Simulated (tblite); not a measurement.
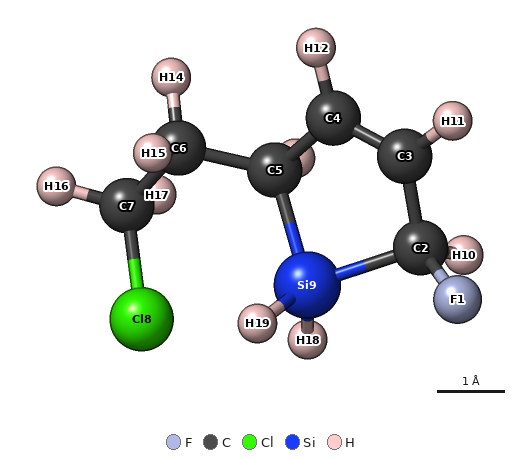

Figure 1. The structure as given in the input (ball-and-stick view, seen at a tilt; atoms are numbered from 1 in the order of the input).

## Geometry relaxation of C$_{6}$H$_{10}$ClFSi

C$_{6}$H$_{10}$ClFSi, computed with GFN2-xTB geometry optimisation, gas phase (tblite 0.8.0).

It belongs to a series of runs on one base structure; here: constitutional isomer.

The input:
```
{"job": {"kind": "relax", "xc": "GFN2-xTB", "basis": "xTB"}, "charge": 0, "multiplicity": 1}
F      2.985700     1.212000     1.364400
C      2.041000     0.214900     1.148200
C      2.214600    -0.483700    -0.113900
C      1.160300    -0.813100    -0.775300
C     -0.148700    -0.489000    -0.166900
C     -1.221300    -0.189200    -1.158000
C     -2.484400     0.129100    -0.409500
Cl    -2.282000     1.525600     0.642400
Si     0.319000     0.885600     0.982400
H      2.040500    -0.461700     2.054600
H      3.242000    -0.703200    -0.509500
H      1.198400    -1.358000    -1.752600
H     -0.468200    -1.346200     0.459900
H     -1.408100    -1.153500    -1.713000
H     -0.957000     0.613500    -1.883900
H     -3.368700     0.206200    -1.064800
H     -2.682200    -0.749100     0.277400
H     -0.454600     0.760200     2.226100
H      0.264000     2.208900     0.384600
```

The first line tells a small driver script what to run in tblite; the rest is the geometry in Å.

Run on 1 CPU thread, shared host.

Command:
```bash
OMP_NUM_THREADS=1 python <driver script> task.json out
```

What the program printed:
```
step      E/eV     max force
  0    -786.50918    3.733
  1    -786.76789    2.823
  2    -786.88783    0.868
  3    -786.95403    0.838
  4    -787.04575    0.756
  5    -787.07145    0.318
  6    -787.08745    0.280
  7    -787.10324    0.393
  8    -787.12367    0.451
  9    -787.14107    0.315
 10    -787.15160    0.234
 11    -787.15761    0.177
 12    -787.16231    0.189
 13    -787.16629    0.126
 14    -787.16951    0.126
 15    -787.17238    0.146
 16    -787.17506    0.147
 17    -787.17720    0.117
 18    -787.17872    0.085
 19    -787.18002    0.076
 20    -787.18149    0.106
 21    -787.18310    0.102
 22    -787.18443    0.102
 23    -787.18533    0.072
 24    -787.18606    0.069
 25    -787.18682    0.067
 26    -787.18759    0.066
 27    -787.18821    0.049
 28    -787.18863    0.045
 29    -787.18890    0.044
 30    -787.18911    0.041
 31    -787.18937    0.040
 32    -787.18975    0.061
 33    -787.19024    0.070
 34    -787.19079    0.067
 35    -787.19139    0.069
 36    -787.19214    0.089
 37    -787.19318    0.103
 38    -787.19441    0.088
 39    -787.19550    0.066
 40    -787.19627    0.050
 41    -787.19689    0.069
 42    -787.19749    0.068
 43    -787.19807    0.048
 44    -787.19863    0.056
 45    -787.19934    0.077
 46    -787.20039    0.106
 47    -787.20170    0.121
 48    -787.20285    0.079
 49    -787.20356    0.061
 50    -787.20408    0.054
 51    -787.20482    0.073
 52    -787.20581    0.088
 53    -787.20675    0.065
 54    -787.20738    0.052
 55    -787.20784    0.063
 56    -787.20832    0.079
 57    -787.20880    0.049
 58    -787.20935    0.030
 59    -787.20949    0.031
 60    -787.20975    0.028
 61    -787.20990    0.022
 62    -787.21002    0.015
 63    -787.21006    0.014
 64    -787.21009    0.016
 65    -787.21012    0.014
 66    -787.21015    0.012
 67    -787.21017    0.010
 68    -787.21019    0.010
 69    -787.21020    0.010
```

Trajectory as extended XYZ (Å, eV, eV/Å), 12 of the 70 frames kept, from step=0 to step=69:
```
19
Properties=species:S:1:pos:R:3:forces:R:3 step=0 energy=-786.50918
F     2.9857    1.2120    1.3644    0.2450  -0.2970   0.0970
C     2.0410    0.2149    1.1482    0.4630   0.0530   1.7100
C     2.2146   -0.4837   -0.1139    3.6920  -0.4090  -0.3720
C     1.1603   -0.8131   -0.7753   -1.4120  -1.4770  -2.3690
C    -0.1487   -0.4890   -0.1669    0.0490  -0.7330   0.0200
C    -1.2213   -0.1892   -1.1580   -0.5130  -0.7200  -1.2000
C    -2.4844    0.1291   -0.4095   -0.9500  -1.4740   0.4100
Cl   -2.2820    1.5256    0.6424   -0.8570   0.3440  -0.4340
Si    0.3190    0.8856    0.9824   -1.5420   1.6160   1.1550
H     2.0405   -0.4617    2.0546    0.6070   0.4060  -0.7390
H     3.2420   -0.7032   -0.5095   -0.9290   0.2810   0.5650
H     1.1984   -1.3580   -1.7526   -0.0700   0.5130   0.9400
H    -0.4682   -1.3462    0.4599   -0.0010   0.0920  -0.3530
H    -1.4081   -1.1535   -1.7130   -0.0180   0.9610   0.0180
H    -0.9570    0.6135   -1.8839   -0.0630  -0.5340   0.5530
H    -3.3687    0.2062   -1.0648    0.3590   0.4360   0.2790
H    -2.6822   -0.7491    0.2774    0.0480   0.8370  -0.4970
H    -0.4546    0.7602    2.2261    0.4860  -0.0300   0.2960
H     0.2640    2.2089    0.3846    0.4030   0.1340  -0.0790
19
Properties=species:S:1:pos:R:3:forces:R:3 step=6 energy=-787.08745
F     3.0337    1.1818    1.3889    0.0490   0.0630  -0.0730
C     2.0454    0.2316    1.1651    0.1430  -0.0460   0.0300
C     2.2709   -0.5029   -0.1229   -0.1350   0.1030  -0.1100
C     1.1806   -0.8489   -0.7936    0.0260   0.1370   0.0460
C    -0.1386   -0.5025   -0.1722   -0.0660  -0.0420   0.0280
C    -1.2493   -0.2341   -1.1684   -0.0850   0.0400  -0.0670
C    -2.5281    0.0717   -0.4162   -0.1320  -0.0170  -0.0140
Cl   -2.4109    1.5524    0.5595   -0.0440   0.1130  -0.0600
Si    0.2511    0.9429    1.0297    0.2230  -0.1190   0.0550
H     2.1351   -0.4544    2.0181    0.0400  -0.0640  -0.0220
H     3.2730   -0.6925   -0.4792   -0.0260   0.0340   0.1430
H     1.1933   -1.3599   -1.7474    0.0430  -0.0230   0.1190
H    -0.4663   -1.3602    0.4263    0.0640  -0.1030   0.0720
H    -1.4364   -1.1204   -1.7832   -0.0180   0.0070  -0.0120
H    -0.9721    0.5778   -1.8371   -0.0390   0.1530  -0.0160
H    -3.3803    0.2494   -1.0647   -0.0720  -0.2250  -0.1510
H    -2.7179   -0.7397    0.2877   -0.2080   0.0370  -0.0480
H    -0.4160    0.7622    2.3299    0.1820   0.1290  -0.0870
H     0.3232    2.2550    0.3722    0.0570  -0.1760   0.1700
19
Properties=species:S:1:pos:R:3:forces:R:3 step=13 energy=-787.16629
F     3.0730    1.1911    1.3713   -0.0840  -0.0420  -0.0170
C     2.0857    0.2296    1.1748    0.0280  -0.0360   0.0390
C     2.2714   -0.4776   -0.1265    0.1170  -0.0450  -0.0070
C     1.1789   -0.8253   -0.7875   -0.0970  -0.0560  -0.0440
C    -0.1537   -0.5088   -0.1633    0.0180   0.0060   0.1030
C    -1.2781   -0.2288   -1.1572    0.1140  -0.0130  -0.0260
C    -2.5839    0.0613   -0.4455   -0.0320   0.0230   0.0560
Cl   -2.4832    1.5785    0.4823   -0.0160   0.0350  -0.0170
Si    0.2890    0.9097    1.0553    0.0500   0.0130   0.0220
H     2.2105   -0.4823    2.0031    0.0640   0.0620   0.0020
H     3.2819   -0.6805   -0.4480   -0.0550  -0.0130  -0.1020
H     1.2045   -1.3728   -1.7188   -0.0030   0.0330  -0.0030
H    -0.4485   -1.3910    0.4228   -0.0330   0.0260  -0.0190
H    -1.4473   -1.0936   -1.8034    0.0360  -0.0980  -0.0040
H    -1.0076    0.6057   -1.8025    0.0120   0.1180   0.0030
H    -3.4191    0.1777   -1.1315   -0.0090  -0.0040  -0.1130
H    -2.8121   -0.7204    0.2759   -0.0290  -0.0750   0.0450
H    -0.3435    0.8156    2.3633   -0.0740   0.0220   0.0890
H     0.3723    2.2213    0.4281   -0.0070   0.0460  -0.0070
19
Properties=species:S:1:pos:R:3:forces:R:3 step=19 energy=-787.18002
F     3.0674    1.1962    1.3577    0.0290   0.0050  -0.0430
C     2.0998    0.2136    1.1765    0.0150   0.0380   0.0350
C     2.2743   -0.4910   -0.1305    0.0280   0.0190   0.0190
C     1.1717   -0.8299   -0.7801   -0.0590   0.0010  -0.0220
C    -0.1554   -0.5047   -0.1468   -0.0070  -0.0100   0.0430
C    -1.2739   -0.2229   -1.1497    0.0510  -0.0210   0.0440
C    -2.5968    0.0525   -0.4563    0.0260   0.0320   0.0090
Cl   -2.5083    1.5863    0.4523   -0.0510  -0.0450  -0.0280
Si    0.3034    0.9070    1.0805   -0.0320  -0.0480  -0.0500
H     2.2539   -0.4815    2.0128    0.0140  -0.0100  -0.0280
H     3.2737   -0.6869   -0.4894   -0.0350  -0.0070   0.0110
H     1.1976   -1.3644   -1.7187   -0.0650   0.0180  -0.0020
H    -0.4617   -1.3915    0.4254   -0.0120   0.0390   0.0340
H    -1.4218   -1.0968   -1.7934    0.0420   0.0540  -0.0340
H    -1.0141    0.6319   -1.7791    0.0220  -0.0690   0.0140
H    -3.4119    0.1535   -1.1726    0.0090   0.0260   0.0080
H    -2.8408   -0.7229    0.2710    0.0290   0.0030  -0.0330
H    -0.3474    0.8404    2.3867   -0.0050   0.0010  -0.0080
H     0.3805    2.2204    0.4465    0.0010  -0.0260   0.0330
19
Properties=species:S:1:pos:R:3:forces:R:3 step=25 energy=-787.18682
F     3.0761    1.2015    1.3312    0.0230   0.0210  -0.0140
C     2.1111    0.2129    1.1768    0.0000  -0.0090  -0.0440
C     2.2685   -0.4934   -0.1331   -0.0580  -0.0110  -0.0320
C     1.1583   -0.8312   -0.7714    0.0100  -0.0120   0.0470
C    -0.1594   -0.5082   -0.1245   -0.0470   0.0140  -0.0250
C    -1.2625   -0.2228   -1.1388   -0.0560   0.0280  -0.0180
C    -2.5983    0.0487   -0.4678    0.0060  -0.0180  -0.0450
Cl   -2.5437    1.5861    0.4327    0.0170  -0.0160   0.0230
Si    0.3086    0.8979    1.0951    0.0060   0.0300   0.0360
H     2.2883   -0.4811    2.0078    0.0020  -0.0020   0.0160
H     3.2586   -0.6931   -0.5085    0.0470   0.0090   0.0100
H     1.1634   -1.3512   -1.7179   -0.0070  -0.0190   0.0050
H    -0.4758   -1.3874    0.4509    0.0080  -0.0250   0.0190
H    -1.3901   -1.0860   -1.8012   -0.0110   0.0050   0.0310
H    -0.9964    0.6326   -1.7621    0.0510   0.0170   0.0200
H    -3.4016    0.1480   -1.1980    0.0120  -0.0250   0.0080
H    -2.8468   -0.7286    0.2565    0.0050   0.0190  -0.0390
H    -0.3524    0.8525    2.3958    0.0010  -0.0280   0.0130
H     0.3845    2.2121    0.4691   -0.0090   0.0230  -0.0110
19
Properties=species:S:1:pos:R:3:forces:R:3 step=31 energy=-787.18937
F     3.0832    1.2047    1.3122   -0.0060  -0.0020  -0.0110
C     2.1158    0.2148    1.1710   -0.0180   0.0140  -0.0030
C     2.2636   -0.4959   -0.1378   -0.0070   0.0020   0.0220
C     1.1483   -0.8371   -0.7641    0.0390   0.0050   0.0040
C    -0.1663   -0.5075   -0.1135    0.0330  -0.0110  -0.0090
C    -1.2593   -0.2177   -1.1369    0.0060   0.0050   0.0010
C    -2.5991    0.0498   -0.4790   -0.0080  -0.0180  -0.0020
Cl   -2.5515    1.5783    0.4337    0.0000   0.0220   0.0220
Si    0.3101    0.9005    1.1040    0.0090   0.0030   0.0090
H     2.3007   -0.4761    2.0044   -0.0020   0.0210  -0.0090
H     3.2568   -0.6922   -0.5113   -0.0210  -0.0050  -0.0140
H     1.1453   -1.3552   -1.7120   -0.0010  -0.0310   0.0180
H    -0.4816   -1.3867    0.4633   -0.0200  -0.0010   0.0030
H    -1.3831   -1.0805   -1.7995    0.0030   0.0060  -0.0050
H    -0.9735    0.6380   -1.7507   -0.0090   0.0130  -0.0070
H    -3.4003    0.1424   -1.2110    0.0020   0.0240  -0.0200
H    -2.8468   -0.7311    0.2394   -0.0140  -0.0250   0.0020
H    -0.3535    0.8451    2.4048    0.0270  -0.0150  -0.0120
H     0.3812    2.2157    0.4755   -0.0140  -0.0090   0.0120
19
Properties=species:S:1:pos:R:3:forces:R:3 step=38 energy=-787.19441
F     3.0971    1.2306    1.2551   -0.0320   0.0160   0.0060
C     2.1268    0.2393    1.1532    0.0440  -0.0150   0.0070
C     2.2575   -0.5029   -0.1381    0.0670   0.0050  -0.0320
C     1.1380   -0.8656   -0.7405   -0.0720  -0.0350  -0.0240
C    -0.1719   -0.5093   -0.0962   -0.0050  -0.0050   0.0590
C    -1.2485   -0.1998   -1.1314    0.0550  -0.0380   0.0000
C    -2.6029    0.0480   -0.4992    0.0090   0.0780   0.0170
Cl   -2.5732    1.5562    0.4585   -0.0100  -0.0870   0.0050
Si    0.3145    0.9000    1.1162   -0.0030  -0.0150  -0.0270
H     2.3236   -0.4341    1.9984    0.0290   0.0220  -0.0120
H     3.2431   -0.6984   -0.5316    0.0030  -0.0280   0.0390
H     1.1217   -1.4243   -1.6654    0.0250   0.0070   0.0080
H    -0.5136   -1.3787    0.4823    0.0050   0.0100  -0.0210
H    -1.3577   -1.0529   -1.8072    0.0010  -0.0140  -0.0550
H    -0.9473    0.6652   -1.7259   -0.0480  -0.0040   0.0070
H    -3.3770    0.1712   -1.2553   -0.0320   0.0110   0.0150
H    -2.8738   -0.7579    0.1852    0.0000   0.0580  -0.0250
H    -0.3150    0.7994    2.4281   -0.0240   0.0180   0.0350
H     0.3488    2.2233    0.5064   -0.0110   0.0180   0.0000
19
Properties=species:S:1:pos:R:3:forces:R:3 step=44 energy=-787.19863
F     3.0981    1.2653    1.2035   -0.0050   0.0330  -0.0240
C     2.1410    0.2598    1.1335    0.0040   0.0090   0.0130
C     2.2564   -0.5101   -0.1433    0.0000  -0.0220   0.0190
C     1.1287   -0.8963   -0.7169   -0.0090   0.0000   0.0040
C    -0.1772   -0.5151   -0.0776   -0.0300   0.0130  -0.0310
C    -1.2359   -0.1902   -1.1300   -0.0330   0.0240  -0.0060
C    -2.6039    0.0543   -0.5232   -0.0250  -0.0170   0.0250
Cl   -2.5932    1.5189    0.4942    0.0240   0.0010   0.0030
Si    0.3198    0.8968    1.1288   -0.0400  -0.0220  -0.0200
H     2.3604   -0.3918    1.9889    0.0360  -0.0160   0.0000
H     3.2372   -0.7209   -0.5394    0.0130  -0.0230   0.0200
H     1.1071   -1.4857   -1.6223    0.0060   0.0090  -0.0040
H    -0.5437   -1.3754    0.4985    0.0210   0.0080  -0.0250
H    -1.3315   -1.0285   -1.8288   -0.0020   0.0140   0.0180
H    -0.9366    0.6889   -1.7030    0.0440   0.0020  -0.0090
H    -3.3641    0.2053   -1.2894    0.0170   0.0270   0.0020
H    -2.9003   -0.7654    0.1294   -0.0110  -0.0540   0.0080
H    -0.2857    0.7691    2.4521   -0.0140   0.0310   0.0020
H     0.3138    2.2303    0.5374    0.0030  -0.0170   0.0060
19
Properties=species:S:1:pos:R:3:forces:R:3 step=50 energy=-787.20408
F     3.0745    1.3205    1.1321   -0.0060  -0.0170  -0.0310
C     2.1488    0.2815    1.1175   -0.0260   0.0000  -0.0080
C     2.2544   -0.5274   -0.1372   -0.0490  -0.0100   0.0180
C     1.1224   -0.9224   -0.6976    0.0310   0.0070   0.0080
C    -0.1847   -0.5172   -0.0749    0.0120  -0.0180  -0.0060
C    -1.2292   -0.1742   -1.1349   -0.0040   0.0080   0.0070
C    -2.6051    0.0583   -0.5359    0.0240  -0.0250  -0.0300
Cl   -2.5850    1.4664    0.5563   -0.0110   0.0080   0.0170
Si    0.3123    0.8859    1.1366    0.0310   0.0130   0.0390
H     2.4190   -0.3452    1.9776   -0.0050   0.0460   0.0280
H     3.2333   -0.7715   -0.5211   -0.0140   0.0090   0.0100
H     1.1010   -1.5444   -1.5809   -0.0080   0.0100  -0.0190
H    -0.5686   -1.3712    0.4957    0.0020  -0.0450   0.0020
H    -1.3153   -1.0003   -1.8492   -0.0180   0.0180   0.0160
H    -0.9086    0.7114   -1.6870   -0.0430   0.0090  -0.0040
H    -3.3490    0.2663   -1.3053    0.0190   0.0020   0.0090
H    -2.9263   -0.7936    0.0655    0.0210   0.0110  -0.0310
H    -0.2747    0.7584    2.4693    0.0040  -0.0040  -0.0130
H     0.2709    2.2280    0.5660    0.0410  -0.0210  -0.0130
19
Properties=species:S:1:pos:R:3:forces:R:3 step=56 energy=-787.20832
F     3.0523    1.3690    1.0206    0.0070   0.0230  -0.0150
C     2.1569    0.3059    1.1008    0.0070  -0.0200   0.0000
C     2.2425   -0.5530   -0.1210    0.0710  -0.0250  -0.0130
C     1.1102   -0.9551   -0.6713   -0.0620  -0.0140  -0.0200
C    -0.1943   -0.5274   -0.0605    0.0080   0.0150   0.0480
C    -1.2170   -0.1523   -1.1323    0.0500  -0.0140  -0.0030
C    -2.6016    0.0622   -0.5593   -0.0030   0.0660   0.0430
Cl   -2.5991    1.4025    0.6197   -0.0110  -0.0310   0.0010
Si    0.3130    0.8723    1.1577   -0.0280  -0.0350  -0.0440
H     2.4835   -0.2620    1.9808   -0.0140   0.0050   0.0190
H     3.2172   -0.8154   -0.5045   -0.0010   0.0110   0.0200
H     1.0800   -1.6017   -1.5381    0.0220   0.0300   0.0150
H    -0.5988   -1.3832    0.4969   -0.0070   0.0360  -0.0260
H    -1.2946   -0.9596   -1.8664    0.0080  -0.0250  -0.0330
H    -0.8931    0.7464   -1.6597    0.0240   0.0130   0.0150
H    -3.3163    0.3308   -1.3334   -0.0580   0.0080  -0.0470
H    -2.9468   -0.8223   -0.0276   -0.0350  -0.0340   0.0500
H    -0.2563    0.7366    2.4953    0.0040  -0.0200   0.0170
H     0.2526    2.2156    0.5951    0.0200   0.0110  -0.0260
19
Properties=species:S:1:pos:R:3:forces:R:3 step=63 energy=-787.21006
F     3.0405    1.3861    0.9799    0.0010  -0.0030   0.0040
C     2.1589    0.3130    1.0951   -0.0010   0.0010   0.0060
C     2.2424   -0.5657   -0.1127    0.0050   0.0050   0.0010
C     1.1078   -0.9652   -0.6622   -0.0020  -0.0030  -0.0020
C    -0.1972   -0.5299   -0.0576   -0.0020  -0.0050  -0.0010
C    -1.2134   -0.1459   -1.1327    0.0000   0.0020  -0.0020
C    -2.6040    0.0649   -0.5647    0.0010   0.0080   0.0090
Cl   -2.6050    1.3746    0.6466    0.0020   0.0040  -0.0040
Si    0.3116    0.8669    1.1589   -0.0060  -0.0020  -0.0100
H     2.4981   -0.2292    1.9863    0.0090   0.0000  -0.0020
H     3.2177   -0.8307   -0.4918   -0.0050  -0.0080   0.0030
H     1.0807   -1.6151   -1.5257    0.0010   0.0030  -0.0020
H    -0.6130   -1.3830    0.4927    0.0020   0.0030   0.0100
H    -1.2866   -0.9458   -1.8768    0.0030   0.0010  -0.0020
H    -0.8823    0.7579   -1.6472   -0.0050   0.0100   0.0060
H    -3.3139    0.3537   -1.3394    0.0000  -0.0080   0.0030
H    -2.9603   -0.8281   -0.0509   -0.0020  -0.0060  -0.0090
H    -0.2454    0.7208    2.5012    0.0010  -0.0060   0.0030
H     0.2536    2.2098    0.5935   -0.0040   0.0050  -0.0120
19
Properties=species:S:1:pos:R:3:forces:R:3 step=69 energy=-787.21020
F     3.0392    1.3875    0.9766    0.0020   0.0030  -0.0010
C     2.1589    0.3135    1.0955    0.0010   0.0030   0.0010
C     2.2418   -0.5670   -0.1111    0.0020  -0.0010   0.0020
C     1.1074   -0.9662   -0.6613    0.0020   0.0010   0.0000
C    -0.1976   -0.5305   -0.0572   -0.0030   0.0030  -0.0020
C    -1.2131   -0.1445   -1.1322   -0.0060   0.0020  -0.0010
C    -2.6042    0.0649   -0.5645   -0.0020  -0.0030  -0.0030
Cl   -2.6054    1.3729    0.6481   -0.0010  -0.0020  -0.0010
Si    0.3110    0.8668    1.1578    0.0080   0.0010   0.0020
H     2.5024   -0.2259    1.9867   -0.0030  -0.0050   0.0020
H     3.2166   -0.8349   -0.4889    0.0030  -0.0030  -0.0010
H     1.0816   -1.6148   -1.5257   -0.0030  -0.0030   0.0000
H    -0.6138   -1.3825    0.4948    0.0010   0.0000  -0.0020
H    -1.2848   -0.9425   -1.8787    0.0010   0.0060  -0.0010
H    -0.8831    0.7618   -1.6432    0.0000   0.0000   0.0030
H    -3.3140    0.3539   -1.3391    0.0020   0.0020  -0.0030
H    -2.9619   -0.8299   -0.0549    0.0040  -0.0040   0.0080
H    -0.2436    0.7178    2.5009   -0.0030   0.0010   0.0010
H     0.2527    2.2087    0.5891   -0.0040  -0.0020  -0.0040
```

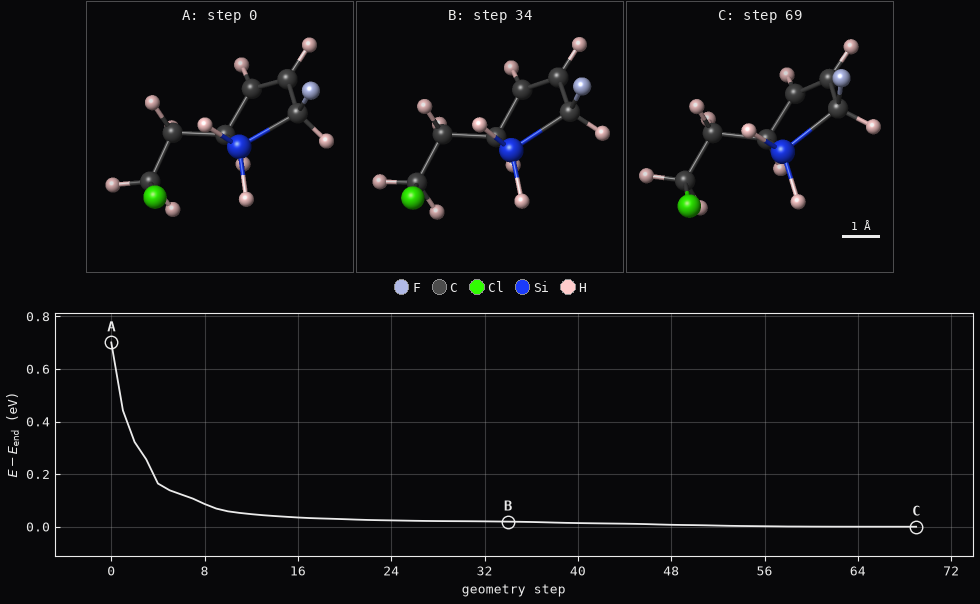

Figure 2. Frames of the relaxation (ball-and-stick view, seen at a tilt) above the curves, on which the letters mark them (steps are counted from 0).

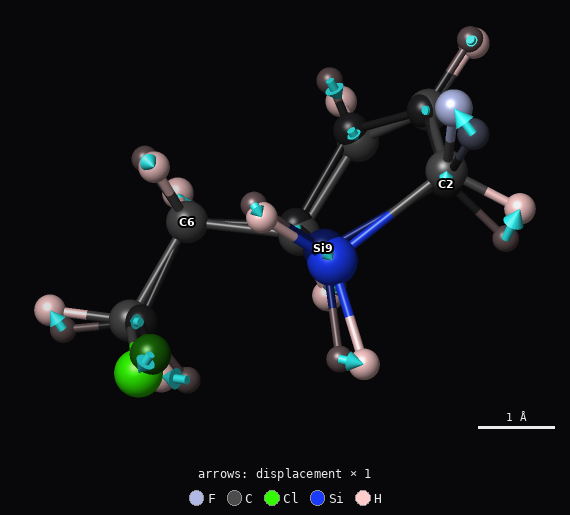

Figure 3. Start (faint) and end (solid) with the displacements as teal arrows, at true length (ball-and-stick view, seen at a tilt). The two geometries are laid on each other by the best rigid fit. The largest move after the best rigid fit is that of H10, 0.53 Å. Largest moves by element: H 0.53 Å, F 0.43 Å, Cl 0.36 Å, C 0.21 Å, Si 0.18 Å. Distances before and after: C2–Si9 1.855 → 1.930 Å, C5–Si9 1.852 → 1.920 Å, C3–H11 1.123 → 1.079 Å, C2–C3 1.453 → 1.496 Å. Among the angles that change: Si9–C2–H10 106.7° → 114.5°, C2–Si9–H19 113.6° → 106.8°, Cl8–C7–H16 113.1° → 106.8°. Over 69 geometry steps the energy falls by 0.701 eV. Largest force component: 3.7 eV/Å at the start, 0.008 eV/Å at the end. (Atoms are counted from 1 in the order of the input.)

Summary:

| quantity | value |
| --- | --- |
| outcome | converged |
| total energy | −787.2102 eV |
| wall time | 0.59 s |
| peak memory | 0.18 GiB |

Hardware used: one thread of Arm Neoverse V2. The machine was shared with other jobs.
